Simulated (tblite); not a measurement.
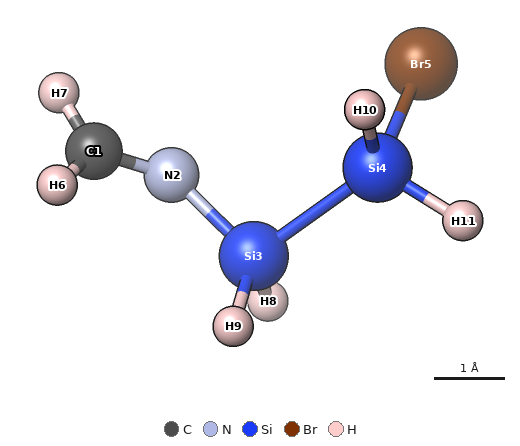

The starting structure (ball-and-stick view, seen on its broad side; atoms are numbered from 1 in the order of the input). Bond lengths as drawn: Br–Si 2.23 Å, C–H 1.09 Å, C–N 1.25 Å, H–Si 1.46 to 1.47 Å, N–Si 1.71 Å and Si–Si 2.31 Å.

# CH6BrNSi2: geometry relaxation

CH6BrNSi2, computed with IPEA1-xTB, U-SCC, ddCPCM solvent (tblite 0.8.0).

The geometry comes from this level: GFN2-xTB.

**Input file (run.py)**
```python
import json
import numpy as np
from ase.io import read
from tblite.ase import TBLite
from ase.units import Hartree
from ase.units import Debye
from ase.optimize import GPMin

atoms = read("geom.sdf")
start = atoms.get_positions()

atoms.calc = TBLite(
    method="IPEA1-xTB",
    spin_polarization=1.0,
    solvation=("ddX", 7.58, "cpcm"),
    verbosity=0,
)
opt = GPMin(atoms, trajectory="opt.traj", logfile="-")
done = opt.run(fmax=0.005, steps=200)
print("converged:", done, "after", opt.nsteps, "steps")
print(f"E: {atoms.get_potential_energy() / Hartree:.6f} Eh")
print(f"Dipole: {np.linalg.norm(atoms.get_dipole_moment()) / Debye:.4f} D")
for a, q in zip(atoms, atoms.get_charges()):
    print(f"{a.symbol}{a.index + 1} {q:+.4f}")
print("Final positions (angstrom):")
for a in atoms:
    print(f"{a.symbol:<2} {a.x:12.6f} {a.y:12.6f} {a.z:12.6f}")
print(f"largest displacement {np.linalg.norm(atoms.positions - start, axis=1).max():.4f} angstrom")
json.dump(dict(energy=atoms.get_potential_energy(), forces=atoms.get_forces().tolist(), dipole=atoms.get_dipole_moment().tolist(), charges=atoms.get_charges().tolist(),
               symbols=atoms.get_chemical_symbols(), start=start.tolist(), final=atoms.positions.tolist(), success=bool(done)), open("results.json", "w"))
```

**File geom.sdf**
```

     RDKit          3D

 11 10  0  0  0  0  0  0  0  0999 V2000
   -0.0683    1.6723    1.6263 C   0  0  0  0  0  0  0  0  0  0  0  0
   -0.5355    0.7472    0.9316 N   0  0  0  0  0  0  0  0  0  0  0  0
   -0.1330   -0.8692    0.5448 Si  0  0  0  0  0  4  0  0  0  0  0  0
    0.3141   -0.7680   -1.7150 Si  0  0  0  0  0  4  0  0  0  0  0  0
   -1.3852    0.0663   -2.8910 Br  0  0  0  0  0  0  0  0  0  0  0  0
    0.8302    1.5933    2.2452 H   0  0  0  0  0  0  0  0  0  0  0  0
   -0.5708    2.6363    1.6351 H   0  0  0  0  0  0  0  0  0  0  0  0
   -1.3678   -1.5770    0.8726 H   0  0  0  0  0  0  0  0  0  0  0  0
    1.0003   -1.5059    1.2359 H   0  0  0  0  0  0  0  0  0  0  0  0
    1.4234    0.0828   -2.1470 H   0  0  0  0  0  0  0  0  0  0  0  0
    0.4925   -2.0782   -2.3385 H   0  0  0  0  0  0  0  0  0  0  0  0
  2  1  2  0
  3  2  1  0
  4  3  1  0
  5  4  1  0
  6  1  1  0
  7  1  1  0
  8  3  1  0
  9  3  1  0
 10  4  1  0
 11  4  1  0
M  END
$$$$
```

Hardware: 1 thread of Intel Xeon (Sapphire Rapids), 64 GiB of memory available, shared host.

Run as:
```bash
python run.py
```

**The program's output**
```
Step     Time          Energy          fmax
GPMin:    0 18:18:50     -472.920390        2.003800
GPMin:    1 18:18:51     -473.023101        2.401225
GPMin:    2 18:18:52     -473.104652        1.440762
GPMin:    3 18:18:53     -473.160612        0.546453
GPMin:    4 18:18:53     -473.182522        0.446684
GPMin:    5 18:18:53     -473.190988        0.423045
GPMin:    6 18:18:53     -473.205150        0.418473
GPMin:    7 18:18:53     -473.215537        0.272601
GPMin:    8 18:18:53     -473.224068        0.450723
GPMin:    9 18:18:53     -473.238201        0.280751
GPMin:   10 18:18:54     -473.251787        0.357188
GPMin:   11 18:18:54     -473.261117        0.255994
GPMin:   12 18:18:54     -473.273237        0.250484
GPMin:   13 18:18:54     -473.277910        0.243241
GPMin:   14 18:18:54     -473.285355        0.254821
GPMin:   15 18:18:54     -473.291267        0.188957
GPMin:   16 18:18:54     -473.294688        0.163948
GPMin:   17 18:18:54     -473.299861        0.153117
GPMin:   18 18:18:55     -473.301943        0.125720
GPMin:   19 18:18:55     -473.304381        0.078525
GPMin:   20 18:18:55     -473.305297        0.075444
GPMin:   21 18:18:55     -473.305971        0.058110
GPMin:   22 18:18:55     -473.306512        0.065162
GPMin:   23 18:18:55     -473.307150        0.067492
GPMin:   24 18:18:55     -473.307840        0.062841
GPMin:   25 18:18:56     -473.308248        0.034132
GPMin:   26 18:18:56     -473.308336        0.033694
GPMin:   27 18:18:56     -473.308532        0.033956
GPMin:   28 18:18:56     -473.308776        0.046135
GPMin:   29 18:18:56     -473.309387        0.058589
GPMin:   30 18:18:56     -473.309709        0.067415
GPMin:   31 18:18:57     -473.310183        0.047876
GPMin:   32 18:18:57     -473.310522        0.041364
GPMin:   33 18:18:57     -473.310769        0.048804
GPMin:   34 18:18:57     -473.311110        0.050634
GPMin:   35 18:18:57     -473.311952        0.042894
GPMin:   36 18:18:58     -473.312413        0.054180
GPMin:   37 18:18:58     -473.313041        0.032061
GPMin:   38 18:18:58     -473.313401        0.044733
GPMin:   39 18:18:58     -473.313589        0.042385
GPMin:   40 18:18:59     -473.313817        0.038660
GPMin:   41 18:18:59     -473.313983        0.040068
GPMin:   42 18:18:59     -473.314091        0.022618
GPMin:   43 18:18:59     -473.314140        0.020801
GPMin:   44 18:19:00     -473.314245        0.026251
GPMin:   45 18:19:00     -473.314443        0.027252
GPMin:   46 18:19:00     -473.314716        0.029292
GPMin:   47 18:19:00     -473.314968        0.038340
GPMin:   48 18:19:01     -473.315243        0.022053
GPMin:   49 18:19:01     -473.315399        0.026275
GPMin:   50 18:19:01     -473.315556        0.023123
GPMin:   51 18:19:02     -473.315759        0.025977
GPMin:   52 18:19:02     -473.315965        0.029193
GPMin:   53 18:19:02     -473.316202        0.028524
GPMin:   54 18:19:03     -473.316282        0.026432
GPMin:   55 18:19:03     -473.316441        0.025322
GPMin:   56 18:19:03     -473.316625        0.017210
GPMin:   57 18:19:04     -473.316729        0.016229
GPMin:   58 18:19:04     -473.316755        0.016031
GPMin:   59 18:19:04     -473.316782        0.017104
GPMin:   60 18:19:05     -473.316837        0.019370
GPMin:   61 18:19:05     -473.316868        0.014325
GPMin:   62 18:19:06     -473.316989        0.016977
GPMin:   63 18:19:06     -473.317081        0.019022
GPMin:   64 18:19:07     -473.317108        0.016753
GPMin:   65 18:19:07     -473.317113        0.008206
GPMin:   66 18:19:07     -473.317117        0.007593
GPMin:   67 18:19:08     -473.317145        0.008326
GPMin:   68 18:19:08     -473.317162        0.009794
GPMin:   69 18:19:09     -473.317194        0.012883
GPMin:   70 18:19:09     -473.317233        0.009761
GPMin:   71 18:19:10     -473.317242        0.006686
GPMin:   72 18:19:10     -473.317243        0.005995
GPMin:   73 18:19:11     -473.317244        0.005814
GPMin:   74 18:19:11     -473.317245        0.005703
GPMin:   75 18:19:12     -473.317246        0.005664
GPMin:   76 18:19:13     -473.317247        0.005642
GPMin:   77 18:19:13     -473.317248        0.005609
GPMin:   78 18:19:14     -473.317248        0.005597
GPMin:   79 18:19:14     -473.317249        0.005582
GPMin:   80 18:19:15     -473.317250        0.005573
GPMin:   81 18:19:16     -473.317251        0.005562
GPMin:   82 18:19:16     -473.317252        0.005553
GPMin:   83 18:19:17     -473.317253        0.005544
GPMin:   84 18:19:18     -473.317254        0.005534
GPMin:   85 18:19:18     -473.317255        0.005524
GPMin:   86 18:19:19     -473.317255        0.005514
GPMin:   87 18:19:20     -473.317256        0.005507
GPMin:   88 18:19:21     -473.317257        0.005493
GPMin:   89 18:19:21     -473.317258        0.005486
GPMin:   90 18:19:22     -473.317259        0.005481
GPMin:   91 18:19:23     -473.317260        0.005463
GPMin:   92 18:19:24     -473.317261        0.005456
GPMin:   93 18:19:25     -473.317262        0.005438
GPMin:   94 18:19:25     -473.317263        0.005431
GPMin:   95 18:19:26     -473.317264        0.005414
GPMin:   96 18:19:27     -473.317264        0.005406
GPMin:   97 18:19:28     -473.317265        0.005389
GPMin:   98 18:19:29     -473.317266        0.005380
GPMin:   99 18:19:30     -473.317267        0.005366
GPMin:  100 18:19:31     -473.317268        0.005355
GPMin:  101 18:19:32     -473.317269        0.005350
GPMin:  102 18:19:33     -473.317270        0.005329
GPMin:  103 18:19:34     -473.317270        0.005323
GPMin:  104 18:19:35     -473.317271        0.005304
GPMin:  105 18:19:36     -473.317272        0.005298
GPMin:  106 18:19:37     -473.317273        0.005279
GPMin:  107 18:19:38     -473.317274        0.005273
GPMin:  108 18:19:40     -473.317274        0.005255
GPMin:  109 18:19:41     -473.317275        0.005247
GPMin:  110 18:19:42     -473.317276        0.005230
GPMin:  111 18:19:43     -473.317277        0.005223
GPMin:  112 18:19:45     -473.317277        0.005216
GPMin:  113 18:19:46     -473.317278        0.005197
GPMin:  114 18:19:47     -473.317279        0.005189
GPMin:  115 18:19:48     -473.317280        0.005171
GPMin:  116 18:19:50     -473.317281        0.005161
GPMin:  117 18:19:51     -473.317281        0.005146
GPMin:  118 18:19:53     -473.317282        0.005136
GPMin:  119 18:19:54     -473.317283        0.005132
GPMin:  120 18:19:56     -473.317284        0.005110
GPMin:  121 18:19:57     -473.317284        0.005105
GPMin:  122 18:19:59     -473.317285        0.005085
GPMin:  123 18:20:00     -473.317286        0.005079
GPMin:  124 18:20:02     -473.317286        0.005060
GPMin:  125 18:20:03     -473.317287        0.005054
GPMin:  126 18:20:05     -473.317288        0.005035
GPMin:  127 18:20:07     -473.317289        0.005027
GPMin:  128 18:20:09     -473.317289        0.005011
GPMin:  129 18:20:10     -473.317290        0.005004
GPMin:  130 18:20:12     -473.317291        0.004997
converged: True after 130 steps
E: -17.394090 Eh
Dipole: 2.7766 D
C1 +0.1065
N2 -0.2319
Si3 +0.1078
Si4 +0.1213
Br5 -0.0322
H6 +0.0833
H7 +0.0845
H8 -0.0656
H9 -0.0729
H10 -0.0543
H11 -0.0464
Final positions (angstrom):
C     -0.039990     1.735882     1.561297
N     -0.129167     0.560735     1.113601
Si    -0.106544    -1.018677     0.525829
Si     0.298437    -0.764069    -1.717966
Br    -1.427574     0.230047    -2.678198
H      0.813650     2.082388     2.138100
H     -0.814402     2.480917     1.399377
H     -1.393676    -1.569382     0.853222
H      0.821728    -1.840947     1.259474
H      1.436777     0.069313    -1.988394
H      0.540661    -1.966307    -2.466341
largest displacement 0.5010 angstrom
```

**Trajectory as extended XYZ (Å, eV, eV/Å), 10 of the 131 frames kept, from step=0 to step=130**
```
11
Properties=species:S:1:pos:R:3:forces:R:3 step=0 energy=-472.92039
C    -0.0683    1.6723    1.6263    0.0729   1.8205   0.7380
N    -0.5355    0.7472    0.9316    0.4272  -1.9413  -0.2530
Si   -0.1330   -0.8692    0.5448   -0.1691  -0.6634  -0.5578
Si    0.3141   -0.7680   -1.7150   -0.0529  -0.0538  -0.6815
Br   -1.3852    0.0663   -2.8910    0.0969  -0.0373   0.2244
H     0.8302    1.5933    2.2452   -0.2613   0.0846  -0.1275
H    -0.5708    2.6363    1.6351    0.2049   0.1919   0.2012
H    -1.3678   -1.5770    0.8726    0.5979   0.2489  -0.0302
H     1.0003   -1.5059    1.2359   -0.7345   0.3595  -0.0726
H     1.4234    0.0828   -2.1470   -0.3536  -0.5130   0.3190
H     0.4925   -2.0782   -2.3385    0.1716   0.5033   0.2400
11
Properties=species:S:1:pos:R:3:forces:R:3 step=14 energy=-473.28535
C    -0.0479    1.7490    1.6597   -0.1010   0.1230  -0.0070
N    -0.2366    0.6470    1.0725    0.1025   0.0337   0.0921
Si   -0.1230   -0.9366    0.4908   -0.0617  -0.0242  -0.0803
Si    0.2752   -0.8070   -1.7757   -0.0229   0.0082   0.1229
Br   -1.4272    0.0802   -2.8676   -0.0545   0.0367   0.0055
H     0.7950    1.9260    2.3288   -0.0836  -0.0346  -0.1036
H    -0.7150    2.6054    1.5469    0.0844  -0.2368  -0.0418
H    -1.3780   -1.5445    0.8658    0.1742   0.1261  -0.0206
H     0.8890   -1.6854    1.1978   -0.0858  -0.0600  -0.0029
H     1.4107    0.0153   -2.0788    0.0545   0.0484  -0.0150
H     0.5577   -2.0495   -2.4403   -0.0063  -0.0204   0.0509
11
Properties=species:S:1:pos:R:3:forces:R:3 step=29 energy=-473.30939
C    -0.0416    1.7492    1.6485    0.0383   0.0140  -0.0420
N    -0.1218    0.6111    1.1125   -0.0374  -0.0248   0.0103
Si   -0.1013   -0.9570    0.4941    0.0192   0.0026  -0.0015
Si    0.2868   -0.7857   -1.7630   -0.0020  -0.0120   0.0105
Br   -1.4388    0.1096   -2.8150   -0.0123   0.0069   0.0189
H     0.7732    2.0317    2.3108   -0.0018  -0.0014  -0.0060
H    -0.7796    2.5282    1.4769   -0.0118  -0.0132   0.0031
H    -1.3873   -1.4916    0.8529    0.0271   0.0007  -0.0124
H     0.8417   -1.7970    1.1926   -0.0299   0.0066   0.0091
H     1.4145    0.0398   -2.0930    0.0148   0.0032   0.0152
H     0.5540   -2.0382   -2.4173   -0.0043   0.0173  -0.0052
11
Properties=species:S:1:pos:R:3:forces:R:3 step=43 energy=-473.31414
C    -0.0391    1.7457    1.6085   -0.0006  -0.0013  -0.0001
N    -0.1267    0.5893    1.1140   -0.0011  -0.0088  -0.0021
Si   -0.0950   -0.9830    0.5089   -0.0075  -0.0083  -0.0106
Si    0.3064   -0.7746   -1.7406    0.0070   0.0013   0.0002
Br   -1.4496    0.1500   -2.7156   -0.0042   0.0202  -0.0028
H     0.7936    2.0558    2.2348    0.0008   0.0059  -0.0103
H    -0.7939    2.5096    1.4414    0.0012  -0.0061  -0.0050
H    -1.3920   -1.5262    0.8102    0.0002   0.0008   0.0190
H     0.8154   -1.8196    1.2493    0.0042   0.0051  -0.0018
H     1.4304    0.0575   -2.0690   -0.0085  -0.0016   0.0187
H     0.5503   -2.0046   -2.4418    0.0085  -0.0071  -0.0050
11
Properties=species:S:1:pos:R:3:forces:R:3 step=58 energy=-473.31676
C    -0.0396    1.7372    1.5684    0.0027  -0.0024   0.0007
N    -0.1293    0.5679    1.1055    0.0023  -0.0022   0.0115
Si   -0.1037   -1.0132    0.5222   -0.0052   0.0023  -0.0058
Si    0.3015   -0.7696   -1.7224    0.0017   0.0080  -0.0029
Br   -1.4361    0.2111   -2.6759    0.0044   0.0021  -0.0043
H     0.8103    2.0725    2.1572    0.0001   0.0061  -0.0035
H    -0.8094    2.4874    1.4091    0.0007  -0.0021  -0.0059
H    -1.3963   -1.5534    0.8450    0.0014  -0.0154   0.0042
H     0.8180   -1.8373    1.2620   -0.0016   0.0040  -0.0004
H     1.4336    0.0689   -2.0024    0.0040   0.0046   0.0034
H     0.5510   -1.9716   -2.4687   -0.0105  -0.0049   0.0031
11
Properties=species:S:1:pos:R:3:forces:R:3 step=72 energy=-473.31724
C    -0.0395    1.7358    1.5620    0.0008   0.0022  -0.0013
N    -0.1278    0.5609    1.1136   -0.0048  -0.0015  -0.0013
Si   -0.1068   -1.0185    0.5256    0.0005   0.0021   0.0004
Si    0.2982   -0.7645   -1.7183   -0.0001   0.0018  -0.0002
Br   -1.4288    0.2274   -2.6793    0.0034   0.0040   0.0029
H     0.8133    2.0819    2.1404   -0.0008   0.0015  -0.0038
H    -0.8135    2.4811    1.3989   -0.0002  -0.0026   0.0020
H    -1.3946   -1.5676    0.8532    0.0027  -0.0033   0.0006
H     0.8215   -1.8406    1.2594   -0.0004  -0.0017   0.0003
H     1.4358    0.0700   -1.9882    0.0017  -0.0011  -0.0010
H     0.5422   -1.9660   -2.4672   -0.0029  -0.0014   0.0014
11
Properties=species:S:1:pos:R:3:forces:R:3 step=87 energy=-473.31726
C    -0.0395    1.7359    1.5618   -0.0015  -0.0022  -0.0017
N    -0.1283    0.5608    1.1136   -0.0017   0.0024   0.0008
Si   -0.1067   -1.0185    0.5257    0.0003  -0.0009   0.0000
Si    0.2982   -0.7643   -1.7182    0.0012   0.0003   0.0005
Br   -1.4285    0.2281   -2.6791    0.0020   0.0047   0.0020
H     0.8133    2.0821    2.1398    0.0011   0.0006  -0.0036
H    -0.8137    2.4809    1.3990   -0.0024   0.0008   0.0011
H    -1.3943   -1.5680    0.8532    0.0019  -0.0030   0.0005
H     0.8215   -1.8407    1.2594    0.0000  -0.0007   0.0001
H     1.4360    0.0698   -1.9882    0.0019  -0.0011  -0.0011
H     0.5418   -1.9661   -2.4670   -0.0029  -0.0007   0.0014
11
Properties=species:S:1:pos:R:3:forces:R:3 step=101 energy=-473.31727
C    -0.0397    1.7359    1.5616   -0.0014  -0.0025  -0.0019
N    -0.1286    0.5608    1.1136   -0.0014   0.0025   0.0012
Si   -0.1066   -1.0186    0.5257    0.0002  -0.0009   0.0002
Si    0.2983   -0.7642   -1.7182    0.0007   0.0005   0.0006
Br   -1.4282    0.2287   -2.6788    0.0022   0.0045   0.0019
H     0.8134    2.0822    2.1393    0.0009   0.0005  -0.0036
H    -0.8139    2.4809    1.3991   -0.0023   0.0002   0.0011
H    -1.3941   -1.5685    0.8532    0.0014  -0.0026   0.0004
H     0.8215   -1.8409    1.2595    0.0005  -0.0001   0.0001
H     1.4363    0.0697   -1.9883    0.0019  -0.0015  -0.0009
H     0.5414   -1.9662   -2.4667   -0.0027  -0.0005   0.0009
11
Properties=species:S:1:pos:R:3:forces:R:3 step=116 energy=-473.31728
C    -0.0398    1.7359    1.5615   -0.0008   0.0026   0.0001
N    -0.1289    0.5608    1.1136   -0.0015  -0.0031  -0.0008
Si   -0.1066   -1.0186    0.5258    0.0001   0.0000   0.0005
Si    0.2984   -0.7641   -1.7181    0.0004   0.0005   0.0006
Br   -1.4279    0.2294   -2.6785    0.0021   0.0043   0.0018
H     0.8135    2.0823    2.1387    0.0003   0.0004  -0.0037
H    -0.8142    2.4809    1.3993   -0.0018  -0.0007   0.0010
H    -1.3939   -1.5690    0.8532    0.0010  -0.0023   0.0003
H     0.8216   -1.8409    1.2595    0.0009   0.0005   0.0003
H     1.4365    0.0695   -1.9884    0.0019  -0.0019  -0.0008
H     0.5410   -1.9663   -2.4665   -0.0026  -0.0002   0.0006
11
Properties=species:S:1:pos:R:3:forces:R:3 step=130 energy=-473.31729
C    -0.0400    1.7359    1.5613   -0.0008   0.0024   0.0002
N    -0.1292    0.5607    1.1136   -0.0014  -0.0031  -0.0007
Si   -0.1065   -1.0187    0.5258    0.0001   0.0000   0.0005
Si    0.2984   -0.7641   -1.7180    0.0002   0.0006   0.0005
Br   -1.4276    0.2301   -2.6782    0.0021   0.0042   0.0018
H     0.8136    2.0824    2.1381    0.0003   0.0006  -0.0036
H    -0.8144    2.4809    1.3994   -0.0017  -0.0012   0.0009
H    -1.3937   -1.5694    0.8532    0.0007  -0.0021   0.0003
H     0.8217   -1.8410    1.2595    0.0011   0.0008   0.0004
H     1.4368    0.0693   -1.9884    0.0020  -0.0022  -0.0006
H     0.5407   -1.9663   -2.4663   -0.0026   0.0000   0.0003
```

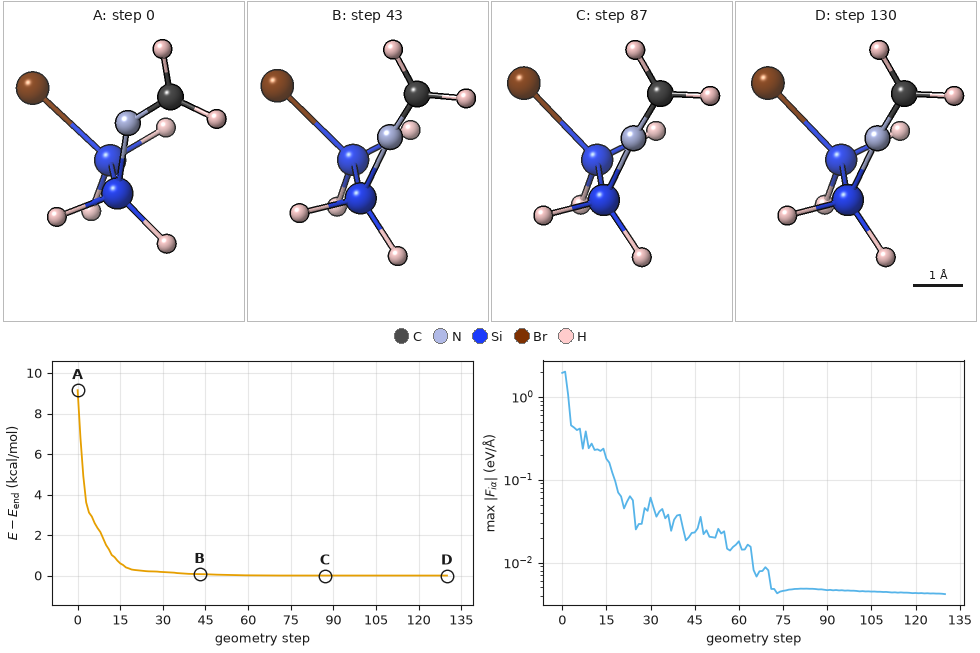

Frames of the relaxation (ball-and-stick view, seen at an oblique angle) above the curves, on which the letters mark them (steps are counted from 0).

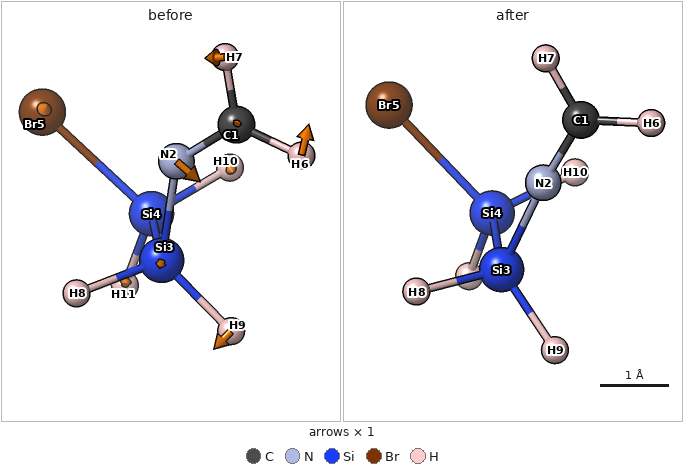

Before (left) and after (right) the relaxation, at one scale (ball-and-stick view, seen at an oblique angle). The orange arrows give the displacements, at true length. Over 130 geometry steps the energy falls by 9.15 kcal/mol. The largest force component goes from 1.9 to 0.0042 eV/Å. The largest move after the best rigid fit is that of H6, 0.49 Å. By element the largest moves are H 0.49 Å, N 0.49 Å, Br 0.28 Å, Si 0.15 Å, C 0.10 Å. Distances before and after: Si3–H9 1.472 → 1.441 Å, N2–Si3 1.710 → 1.685 Å, Si3–H8 1.461 → 1.438 Å, Si4–Br5 2.229 → 2.211 Å. Among the angles that change: C1–N2–Si3 137.6° → 175.2°, N2–Si3–H9 118.9° → 111.5°, Si4–Si3–H9 109.3° → 116.6°. (Atoms are counted from 1 in the order of the input.)

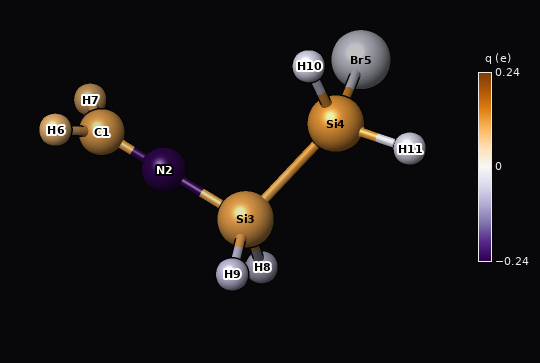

Mulliken charges, as the colour of each atom (ball-and-stick view, seen at a tilt; atoms are numbered from 1 in the order of the input). By element: C +0.11, N −0.23, Si +0.11 to +0.12, Br −0.03 and H −0.07 to +0.08 e.

**Summary**

| quantity | value |
| --- | --- |
| outcome | converged |
| total energy | −17.394090 hartree |
| largest force | 0.005 eV/Å |
| dipole moment | 2.78 D |
| wall time | 83 s |
| peak memory | 0.68 GiB |
